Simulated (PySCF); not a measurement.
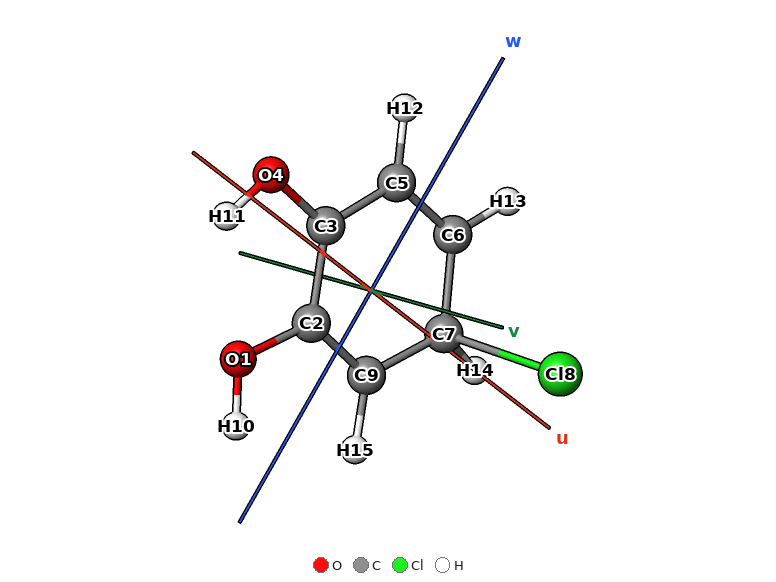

The lines u, v and w are the principal axes of the g tensor. The species is neutral and a spin doublet. Computed geometry: GFN2-xTB optimisation. No frequency run is at hand to confirm it as a minimum. Level of theory: UKS B3LYP, pcH-1 on C Cl H O, non-relativistic, mean-field spin-orbit, GIAO (PySCF 2.14.0).

Along which axis does g lie farthest from the free-electron value?

Along w: the shift is 23562 ppm.

Give the principal values and shifts.

| axis | g | shift (ppm) |
| --- | --- | --- |
| u | 2.01739 | 15070 |
| v | 2.00028 | −2044 |
| w | 2.02588 | 23562 |

Cost: the PySCF run behind this (15 atoms in its input) took 3.3 min of wall time on one thread of Arm Neoverse N1, with a peak memory of 0.98 GiB. The host was shared, so the time is rough.
